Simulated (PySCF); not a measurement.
# Single-point calculation of C3H3

C3H3, multiplicity 2, SMILES [CH]1C=C1, computed with B3LYP/def2-SVPD, UKS (PySCF 2.14.0).

The geometry comes from this level: PBE0-D4/def2-TZVP.

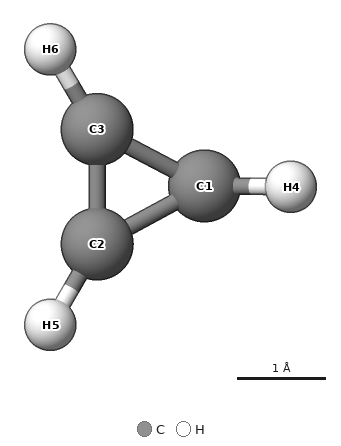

Figure 1. The structure (ball-and-stick view, seen on its broad side; atoms are numbered from 1 in the order of the input). Bond lengths as drawn: C–C 1.31 to 1.45 Å and C–H 1.08 to 1.09 Å.

The input (job.py)
```python
# [CH]1C=C1
from pyscf import gto, dft

molecule = gto.Mole()
molecule.atom = '''
C     -1.270860    -0.966519    -0.735519
C      1.076294     0.447279    -0.848978
C      0.292019    -0.227939     1.393597
H     -3.182696    -0.378947    -1.227264
H      2.485784     1.375116    -1.987727
H      0.599440    -0.249009     3.405872
'''
molecule.verbose = 3
molecule.max_memory = 1860
molecule.spin = 1
molecule.basis = 'def2-svpd'
molecule.charge = 0
molecule.unit = 'bohr'
molecule.build()

mf = dft.UKS(molecule, xc='b3lyp')
mf.conv_tol = 1e-10
mf.grids.level = 5
mf.kernel()
if not mf.converged:
    mf = mf.newton().run(mf.mo_coeff, mf.mo_occ)

etot = mf.e_tot
print('Final energy', etot)
```

Run on 1 thread of Arm Neoverse V2, 24 GiB of memory available, shared host.

Command:
```bash
OMP_NUM_THREADS=1 python job.py
```

Log
```
WARN: HOMO -0.153378217306641 >= LUMO -0.153378217306642

converged SCF energy = -115.875755734692  <S^2> = 0.75302978  2S+1 = 2.0030275
Final energy -115.87575573469223
```

Results in brief

- outcome: converged
- total energy: −115.875756 hartree
- basis functions: 84
- ⟨S²⟩: 0.753
- dipole moment: 1.48 D
- wall time: 20 s
- peak memory: 0.42 GiB
